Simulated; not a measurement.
# Molecular dynamics, with input and output: CH$_{6}$OSn (part 1 of 4)

System: CH$_{6}$OSn.
Method: RKS BLYP-D4/def2-SVP.

One setting was made poor on purpose. It belongs to a series of runs on one base structure; here: dynamics from the start. Figures and captions count atoms from 1; the log counts them from 0 in places.

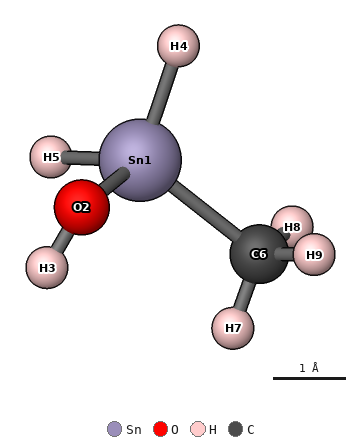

Figure 1. The starting structure (ball-and-stick view, seen at a tilt; atoms are numbered from 1 in the order of the input). Sticks mark near contacts. Bond lengths as drawn: C–H 1.11 Å, C–Sn 2.19 Å, H–O 0.98 Å, H–Sn 1.73 to 1.75 Å and O–Sn 2.03 Å.

## Input
```yaml
crystal:
  periodic: [false, false, false]
  atoms:
    - { symbol: Sn, position_ang: [-0.092051, 0.014766, -0.035571] }
    - { symbol: O, position_ang: [0.276775, -0.17429, 1.953044] }
    - { symbol: H, position_ang: [-0.56003, -0.145387, 2.459626] }
    - { symbol: H, position_ang: [1.506267, 0.227203, -0.668353] }
    - { symbol: H, position_ang: [-1.090268, 1.422267, -0.305074] }
    - { symbol: C, position_ang: [-1.055146, -1.80213, -0.787939] }
    - { symbol: H, position_ang: [-2.025181, -1.956078, -0.278192] }
    - { symbol: H, position_ang: [-1.22744, -1.704009, -1.877564] }
    - { symbol: H, position_ang: [-0.395527, -2.669243, -0.595978] }
basis:
  gaussian: { orbitals: def2-SVP }
hamiltonian:
  xc: blyp
  dispersion: d4
md:
  timestep: 1.0
  n_steps: 150
  ensemble: nvt_nose_hoover
  temperature: 1000.0
  initial_velocities: maxwell_boltzmann
  seed: 356540
  nose_hoover: { tau: 1.0, chain_length: 1 }
```

Hardware: 1 thread of Arm Neoverse V1, 24 GiB of memory available, shared host.

Command:
```bash
dft run input.yaml --threads 1 --pin off --max-ram 2048MiB --backend cpu --events-out ev --progress --plain --runs-dir out
```

## The program's output
```
Engine: dft, aarch64-unknown-linux-gnu
Functional definition: BLYP
  parameter beta = 0.0042
  parameter a = 0.04918
  parameter b = 0.132
  parameter c = 0.2533
  parameter d = 0.349
  exchange = b88_x(beta = beta)
  correlation = lyp_c(a = a, b = b, c = c, d = d)
940 factors; their error is unknown
mean field evaluation 1: about -8993.5171 eV, gradient 8.1e1 eV
mean field evaluation 2: about -8877.7742 eV, gradient 2.0e2 eV
mean field evaluation 4: about -9006.5960 eV, gradient 2.1e1 eV
mean field evaluation 8: about -9007.6613 eV, gradient 1.2e-1 eV
mean field evaluation 16: about -9007.6408 eV, gradient 2.7e-4 eV
mean field -9007.64083932 eV, -331.0246952466 hartree, gradient 5.2e-5 eV, S^2 0.000000; 0 other end points of the search recorded, 0 dependent functions left out
the calculation of the forces begins
reference -9007.64118046 eV, -331.0247077835 hartree; 21, 21 occupied and 63, 63 virtual orbitals, 940 factors
md step     0: t =     0.00 fs  T =  1000.0 K  F+E_penalty+E_count = -9007.94229160 eV  E_kin = 0.904820 eV  conserved = -9007.03747161 eV  (26 SCF iters)
these checks for a lower state are left out or cut short: starts, cluster_reference, orbital_swaps, neighbouring_geometries, increment
940 factors; their error is unknown
mean field -9007.52293450 eV, -331.0203623246 hartree, gradient 2.4e-5 eV, S^2 0.000000; 0 other end points of the search recorded, 0 dependent functions left out
the calculation of the forces begins
reference -9007.52327280 eV, -331.0203747569 hartree; 21, 21 occupied and 63, 63 virtual orbitals, 940 factors
md step     1: t =     1.00 fs  T =   904.8 K  F+E_penalty+E_count = -9007.82431980 eV  E_kin = 0.818684 eV  conserved = -9007.02920463 eV  (28 SCF iters, 5 dispersion substeps)
[... from here on the SCF iterations and repeated set-up lines of each step are left out, up to the last step ...]
md step     2: t =     2.00 fs  T =   884.0 K  F+E_penalty+E_count = -9007.61609221 eV  E_kin = 0.799873 eV  conserved = -9007.00624909 eV  (29 SCF iters, 5 dispersion substeps)
md step     3: t =     3.00 fs  T =  1218.2 K  F+E_penalty+E_count = -9007.59038969 eV  E_kin = 1.102232 eV  conserved = -9007.01723643 eV  (29 SCF iters, 5 dispersion substeps)
md step     4: t =     4.00 fs  T =  1210.3 K  F+E_penalty+E_count = -9007.61795334 eV  E_kin = 1.095118 eV  conserved = -9007.02917515 eV  (28 SCF iters, 5 dispersion substeps)
md step     5: t =     5.00 fs  T =   768.1 K  F+E_penalty+E_count = -9007.52043539 eV  E_kin = 0.695034 eV  conserved = -9007.02333707 eV  (28 SCF iters, 5 dispersion substeps)
md step     6: t =     6.00 fs  T =   680.8 K  F+E_penalty+E_count = -9007.40943092 eV  E_kin = 0.616022 eV  conserved = -9007.01742672 eV  (28 SCF iters, 5 dispersion substeps)
md step     7: t =     7.00 fs  T =  1136.4 K  F+E_penalty+E_count = -9007.34591962 eV  E_kin = 1.028232 eV  conserved = -9007.01567306 eV  (27 SCF iters, 5 dispersion substeps)
md step     8: t =     8.00 fs  T =  1515.0 K  F+E_penalty+E_count = -9007.32578848 eV  E_kin = 1.370789 eV  conserved = -9007.01789937 eV  (27 SCF iters, 5 dispersion substeps)
md step     9: t =     9.00 fs  T =   896.6 K  F+E_penalty+E_count = -9007.31723192 eV  E_kin = 0.811223 eV  conserved = -9007.01894622 eV  (29 SCF iters, 5 dispersion substeps)
md step    10: t =    10.00 fs  T =   637.7 K  F+E_penalty+E_count = -9007.35274395 eV  E_kin = 0.577029 eV  conserved = -9007.01923378 eV  (28 SCF iters, 5 dispersion substeps)
md step    11: t =    11.00 fs  T =   927.9 K  F+E_penalty+E_count = -9007.45216928 eV  E_kin = 0.839562 eV  conserved = -9007.02615962 eV  (28 SCF iters, 5 dispersion substeps)
md step    12: t =    12.00 fs  T =  1364.4 K  F+E_penalty+E_count = -9007.50173605 eV  E_kin = 1.234530 eV  conserved = -9007.03491099 eV  (29 SCF iters, 5 dispersion substeps)
md step    13: t =    13.00 fs  T =   977.9 K  F+E_penalty+E_count = -9007.33053567 eV  E_kin = 0.884826 eV  conserved = -9007.02081532 eV  (28 SCF iters, 5 dispersion substeps)
md step    14: t =    14.00 fs  T =   670.2 K  F+E_penalty+E_count = -9007.17534722 eV  E_kin = 0.606402 eV  conserved = -9007.01021107 eV  (27 SCF iters, 5 dispersion substeps)
md step    15: t =    15.00 fs  T =   961.1 K  F+E_penalty+E_count = -9007.17341227 eV  E_kin = 0.869644 eV  conserved = -9007.01929200 eV  (27 SCF iters, 5 dispersion substeps)
md step    16: t =    16.00 fs  T =  1439.8 K  F+E_penalty+E_count = -9007.17666290 eV  E_kin = 1.302768 eV  conserved = -9007.02238729 eV  (27 SCF iters, 5 dispersion substeps)
md step    17: t =    17.00 fs  T =   986.9 K  F+E_penalty+E_count = -9007.04393352 eV  E_kin = 0.892982 eV  conserved = -9007.01890473 eV  (29 SCF iters, 5 dispersion substeps)
md step    18: t =    18.00 fs  T =   592.1 K  F+E_penalty+E_count = -9006.87496344 eV  E_kin = 0.535708 eV  conserved = -9007.01389730 eV  (28 SCF iters, 5 dispersion substeps)
md step    19: t =    19.00 fs  T =   755.7 K  F+E_penalty+E_count = -9006.74589531 eV  E_kin = 0.683814 eV  conserved = -9007.00497551 eV  (27 SCF iters, 5 dispersion substeps)
md step    20: t =    20.00 fs  T =  1671.9 K  F+E_penalty+E_count = -9006.75116449 eV  E_kin = 1.512750 eV  conserved = -9007.00112061 eV  (27 SCF iters, 5 dispersion substeps)
md step    21: t =    21.00 fs  T =  1352.1 K  F+E_penalty+E_count = -9006.94805407 eV  E_kin = 1.223439 eV  conserved = -9007.01705567 eV  (28 SCF iters, 5 dispersion substeps)
md step    22: t =    22.00 fs  T =   582.8 K  F+E_penalty+E_count = -9007.07914463 eV  E_kin = 0.527322 eV  conserved = -9007.02612478 eV  (27 SCF iters, 5 dispersion substeps)
md step    23: t =    23.00 fs  T =   494.0 K  F+E_penalty+E_count = -9007.12873706 eV  E_kin = 0.447013 eV  conserved = -9007.02783775 eV  (29 SCF iters, 5 dispersion substeps)
md step    24: t =    24.00 fs  T =   951.2 K  F+E_penalty+E_count = -9007.12572677 eV  E_kin = 0.860680 eV  conserved = -9007.02460065 eV  (28 SCF iters, 5 dispersion substeps)
md step    25: t =    25.00 fs  T =  1747.9 K  F+E_penalty+E_count = -9007.05139963 eV  E_kin = 1.581526 eV  conserved = -9007.01201916 eV  (28 SCF iters, 5 dispersion substeps)
md step    26: t =    26.00 fs  T =  1033.4 K  F+E_penalty+E_count = -9007.01653042 eV  E_kin = 0.935014 eV  conserved = -9007.01132217 eV  (29 SCF iters, 5 dispersion substeps)
md step    27: t =    27.00 fs  T =   560.1 K  F+E_penalty+E_count = -9007.05621566 eV  E_kin = 0.506749 eV  conserved = -9007.02034671 eV  (28 SCF iters, 5 dispersion substeps)
md step    28: t =    28.00 fs  T =   660.3 K  F+E_penalty+E_count = -9007.07769392 eV  E_kin = 0.597485 eV  conserved = -9007.02402929 eV  (29 SCF iters, 5 dispersion substeps)
md step    29: t =    29.00 fs  T =  1256.2 K  F+E_penalty+E_count = -9007.00433891 eV  E_kin = 1.136605 eV  conserved = -9007.01888584 eV  (28 SCF iters, 5 dispersion substeps)
md step    30: t =    30.00 fs  T =  1426.2 K  F+E_penalty+E_count = -9006.77532643 eV  E_kin = 1.290458 eV  conserved = -9007.00350150 eV  (30 SCF iters, 5 dispersion substeps)
md step    31: t =    31.00 fs  T =   810.0 K  F+E_penalty+E_count = -9006.61776270 eV  E_kin = 0.732928 eV  conserved = -9006.99463889 eV  (29 SCF iters, 5 dispersion substeps)
md step    32: t =    32.00 fs  T =   743.1 K  F+E_penalty+E_count = -9006.67240501 eV  E_kin = 0.672344 eV  conserved = -9006.99998112 eV  (29 SCF iters, 5 dispersion substeps)
md step    33: t =    33.00 fs  T =  1189.0 K  F+E_penalty+E_count = -9006.86681983 eV  E_kin = 1.075806 eV  conserved = -9007.00952593 eV  (28 SCF iters, 5 dispersion substeps)
md step    34: t =    34.00 fs  T =  1286.9 K  F+E_penalty+E_count = -9007.04859122 eV  E_kin = 1.164384 eV  conserved = -9007.01674895 eV  (28 SCF iters, 5 dispersion substeps)
md step    35: t =    35.00 fs  T =   805.0 K  F+E_penalty+E_count = -9007.09529941 eV  E_kin = 0.728388 eV  conserved = -9007.01844693 eV  (29 SCF iters, 5 dispersion substeps)
md step    36: t =    36.00 fs  T =   667.0 K  F+E_penalty+E_count = -9007.09036629 eV  E_kin = 0.603551 eV  conserved = -9007.01199562 eV  (29 SCF iters, 5 dispersion substeps)
md step    37: t =    37.00 fs  T =  1070.3 K  F+E_penalty+E_count = -9007.15677119 eV  E_kin = 0.968462 eV  conserved = -9007.00974321 eV  (28 SCF iters, 5 dispersion substeps)
md step    38: t =    38.00 fs  T =  1488.4 K  F+E_penalty+E_count = -9007.31538581 eV  E_kin = 1.346779 eV  conserved = -9007.02031579 eV  (28 SCF iters, 5 dispersion substeps)
md step    39: t =    39.00 fs  T =   914.4 K  F+E_penalty+E_count = -9007.38747972 eV  E_kin = 0.827340 eV  conserved = -9007.02345948 eV  (28 SCF iters, 5 dispersion substeps)
md step    40: t =    40.00 fs  T =   586.7 K  F+E_penalty+E_count = -9007.38292739 eV  E_kin = 0.530867 eV  conserved = -9007.02473712 eV  (29 SCF iters, 5 dispersion substeps)
md step    41: t =    41.00 fs  T =   748.4 K  F+E_penalty+E_count = -9007.34018262 eV  E_kin = 0.677202 eV  conserved = -9007.02240250 eV  (29 SCF iters, 5 dispersion substeps)
md step    42: t =    42.00 fs  T =  1415.8 K  F+E_penalty+E_count = -9007.24860744 eV  E_kin = 1.281020 eV  conserved = -9007.01331255 eV  (30 SCF iters, 5 dispersion substeps)
md step    43: t =    43.00 fs  T =  1370.3 K  F+E_penalty+E_count = -9007.17049367 eV  E_kin = 1.239894 eV  conserved = -9007.00780909 eV  (29 SCF iters, 5 dispersion substeps)
md step    44: t =    44.00 fs  T =   752.3 K  F+E_penalty+E_count = -9007.20702371 eV  E_kin = 0.680735 eV  conserved = -9007.00974901 eV  (29 SCF iters, 5 dispersion substeps)
md step    45: t =    45.00 fs  T =   705.6 K  F+E_penalty+E_count = -9007.33195050 eV  E_kin = 0.638404 eV  conserved = -9007.01616115 eV  (28 SCF iters, 5 dispersion substeps)
md step    46: t =    46.00 fs  T =  1087.7 K  F+E_penalty+E_count = -9007.47796474 eV  E_kin = 0.984160 eV  conserved = -9007.02648507 eV  (28 SCF iters, 5 dispersion substeps)
md step    47: t =    47.00 fs  T =  1242.8 K  F+E_penalty+E_count = -9007.47865817 eV  E_kin = 1.124544 eV  conserved = -9007.02564646 eV  (28 SCF iters, 5 dispersion substeps)
md step    48: t =    48.00 fs  T =   895.9 K  F+E_penalty+E_count = -9007.37307796 eV  E_kin = 0.810641 eV  conserved = -9006.99962378 eV  (28 SCF iters, 5 dispersion substeps)
md step    49: t =    49.00 fs  T =   918.7 K  F+E_penalty+E_count = -9007.50859058 eV  E_kin = 0.831271 eV  conserved = -9007.01214864 eV  (29 SCF iters, 5 dispersion substeps)
md step    50: t =    50.00 fs  T =  1134.2 K  F+E_penalty+E_count = -9007.73680123 eV  E_kin = 1.026203 eV  conserved = -9007.03244242 eV  (28 SCF iters, 5 dispersion substeps)
md step    51: t =    51.00 fs  T =   969.1 K  F+E_penalty+E_count = -9007.76310532 eV  E_kin = 0.876898 eV  conserved = -9007.02819353 eV  (29 SCF iters, 5 dispersion substeps)
md step    52: t =    52.00 fs  T =   763.1 K  F+E_penalty+E_count = -9007.65623610 eV  E_kin = 0.690474 eV  conserved = -9007.01876822 eV  (28 SCF iters, 5 dispersion substeps)
md step    53: t =    53.00 fs  T =   910.3 K  F+E_penalty+E_count = -9007.55892554 eV  E_kin = 0.823661 eV  conserved = -9007.01268608 eV  (28 SCF iters, 5 dispersion substeps)
md step    54: t =    54.00 fs  T =  1349.5 K  F+E_penalty+E_count = -9007.54121423 eV  E_kin = 1.221043 eV  conserved = -9007.01442003 eV  (29 SCF iters, 5 dispersion substeps)
md step    55: t =    55.00 fs  T =  1162.7 K  F+E_penalty+E_count = -9007.57115673 eV  E_kin = 1.052041 eV  conserved = -9007.02388237 eV  (28 SCF iters, 5 dispersion substeps)
md step    56: t =    56.00 fs  T =   722.9 K  F+E_penalty+E_count = -9007.55127061 eV  E_kin = 0.654108 eV  conserved = -9007.02401616 eV  (29 SCF iters, 5 dispersion substeps)
md step    57: t =    57.00 fs  T =   724.1 K  F+E_penalty+E_count = -9007.53120350 eV  E_kin = 0.655201 eV  conserved = -9007.01904549 eV  (28 SCF iters, 5 dispersion substeps)
md step    58: t =    58.00 fs  T =  1226.0 K  F+E_penalty+E_count = -9007.57115728 eV  E_kin = 1.109301 eV  conserved = -9007.02463268 eV  (28 SCF iters, 5 dispersion substeps)
md step    59: t =    59.00 fs  T =  1357.0 K  F+E_penalty+E_count = -9007.57481306 eV  E_kin = 1.227844 eV  conserved = -9007.02161712 eV  (29 SCF iters, 5 dispersion substeps)
md step    60: t =    60.00 fs  T =   825.0 K  F+E_penalty+E_count = -9007.55825203 eV  E_kin = 0.746476 eV  conserved = -9007.01609022 eV  (28 SCF iters, 5 dispersion substeps)
md step    61: t =    61.00 fs  T =   712.6 K  F+E_penalty+E_count = -9007.61553052 eV  E_kin = 0.644745 eV  conserved = -9007.02261935 eV  (28 SCF iters, 5 dispersion substeps)
md step    62: t =    62.00 fs  T =  1016.8 K  F+E_penalty+E_count = -9007.67667947 eV  E_kin = 0.920002 eV  conserved = -9007.02770095 eV  (29 SCF iters, 5 dispersion substeps)
md step    63: t =    63.00 fs  T =  1267.2 K  F+E_penalty+E_count = -9007.63241345 eV  E_kin = 1.146602 eV  conserved = -9007.02474472 eV  (29 SCF iters, 5 dispersion substeps)
md step    64: t =    64.00 fs  T =   943.8 K  F+E_penalty+E_count = -9007.47700686 eV  E_kin = 0.853963 eV  conserved = -9007.01804634 eV  (29 SCF iters, 5 dispersion substeps)
md step    65: t =    65.00 fs  T =   739.9 K  F+E_penalty+E_count = -9007.34126890 eV  E_kin = 0.669500 eV  conserved = -9007.01135134 eV  (29 SCF iters, 5 dispersion substeps)
md step    66: t =    66.00 fs  T =  1018.9 K  F+E_penalty+E_count = -9007.30982923 eV  E_kin = 0.921896 eV  conserved = -9007.01209932 eV  (29 SCF iters, 5 dispersion substeps)
md step    67: t =    67.00 fs  T =  1403.1 K  F+E_penalty+E_count = -9007.35811109 eV  E_kin = 1.269563 eV  conserved = -9007.02024559 eV  (29 SCF iters, 5 dispersion substeps)
md step    68: t =    68.00 fs  T =   980.8 K  F+E_penalty+E_count = -9007.34753831 eV  E_kin = 0.887469 eV  conserved = -9007.02191991 eV  (28 SCF iters, 5 dispersion substeps)
md step    69: t =    69.00 fs  T =   644.9 K  F+E_penalty+E_count = -9007.28645517 eV  E_kin = 0.583510 eV  conserved = -9007.01983242 eV  (29 SCF iters, 5 dispersion substeps)
md step    70: t =    70.00 fs  T =   791.4 K  F+E_penalty+E_count = -9007.22717204 eV  E_kin = 0.716067 eV  conserved = -9007.01645180 eV  (29 SCF iters, 5 dispersion substeps)
md step    71: t =    71.00 fs  T =  1418.4 K  F+E_penalty+E_count = -9007.19019037 eV  E_kin = 1.283416 eV  conserved = -9007.01309150 eV  (28 SCF iters, 5 dispersion substeps)
md step    72: t =    72.00 fs  T =  1300.3 K  F+E_penalty+E_count = -9007.18539056 eV  E_kin = 1.176560 eV  conserved = -9007.01852158 eV  (28 SCF iters, 5 dispersion substeps)
md step    73: t =    73.00 fs  T =   693.9 K  F+E_penalty+E_count = -9007.16509876 eV  E_kin = 0.627895 eV  conserved = -9007.02131001 eV  (29 SCF iters, 5 dispersion substeps)
md step    74: t =    74.00 fs  T =   610.0 K  F+E_penalty+E_count = -9007.13817031 eV  E_kin = 0.551978 eV  conserved = -9007.01988540 eV  (28 SCF iters, 5 dispersion substeps)
md step    75: t =    75.00 fs  T =  1083.0 K  F+E_penalty+E_count = -9007.11628620 eV  E_kin = 0.979914 eV  conserved = -9007.02090245 eV  (29 SCF iters, 5 dispersion substeps)
md step    76: t =    76.00 fs  T =  1538.9 K  F+E_penalty+E_count = -9007.02535468 eV  E_kin = 1.392393 eV  conserved = -9007.02055239 eV  (29 SCF iters, 5 dispersion substeps)
md step    77: t =    77.00 fs  T =   883.6 K  F+E_penalty+E_count = -9006.85542432 eV  E_kin = 0.799511 eV  conserved = -9007.01361168 eV  (29 SCF iters, 5 dispersion substeps)
md step    78: t =    78.00 fs  T =   590.2 K  F+E_penalty+E_count = -9006.76665026 eV  E_kin = 0.534011 eV  conserved = -9007.00954654 eV  (27 SCF iters, 5 dispersion substeps)
md step    79: t =    79.00 fs  T =   968.0 K  F+E_penalty+E_count = -9006.80583382 eV  E_kin = 0.875866 eV  conserved = -9007.01162344 eV  (29 SCF iters, 5 dispersion substeps)
md step    80: t =    80.00 fs  T =  1628.0 K  F+E_penalty+E_count = -9006.94426234 eV  E_kin = 1.473059 eV  conserved = -9007.02102230 eV  (29 SCF iters, 5 dispersion substeps)
md step    81: t =    81.00 fs  T =   984.3 K  F+E_penalty+E_count = -9006.99864848 eV  E_kin = 0.890623 eV  conserved = -9007.02450364 eV  (28 SCF iters, 5 dispersion substeps)
md step    82: t =    82.00 fs  T =   557.3 K  F+E_penalty+E_count = -9006.99886174 eV  E_kin = 0.504296 eV  conserved = -9007.01835487 eV  (30 SCF iters, 5 dispersion substeps)
md step    83: t =    83.00 fs  T =   782.0 K  F+E_penalty+E_count = -9007.07825030 eV  E_kin = 0.707571 eV  conserved = -9007.02004033 eV  (29 SCF iters, 5 dispersion substeps)
md step    84: t =    84.00 fs  T =  1519.0 K  F+E_penalty+E_count = -9007.22962700 eV  E_kin = 1.374391 eV  conserved = -9007.02981527 eV  (29 SCF iters, 5 dispersion substeps)
md step    85: t =    85.00 fs  T =  1189.9 K  F+E_penalty+E_count = -9007.27181257 eV  E_kin = 1.076602 eV  conserved = -9007.02434927 eV  (29 SCF iters, 5 dispersion substeps)
md step    86: t =    86.00 fs  T =   636.1 K  F+E_penalty+E_count = -9007.28030253 eV  E_kin = 0.575516 eV  conserved = -9007.02224538 eV  (29 SCF iters, 5 dispersion substeps)
md step    87: t =    87.00 fs  T =   687.8 K  F+E_penalty+E_count = -9007.33864647 eV  E_kin = 0.622301 eV  conserved = -9007.02774578 eV  (29 SCF iters, 5 dispersion substeps)
```

Timing: the BLYP-D4/def2-SVP dynamics run behind this (9 atoms in its input) took 5.8 min on one thread of Arm Neoverse V1. The machine was shared with other jobs. The program was a development build.
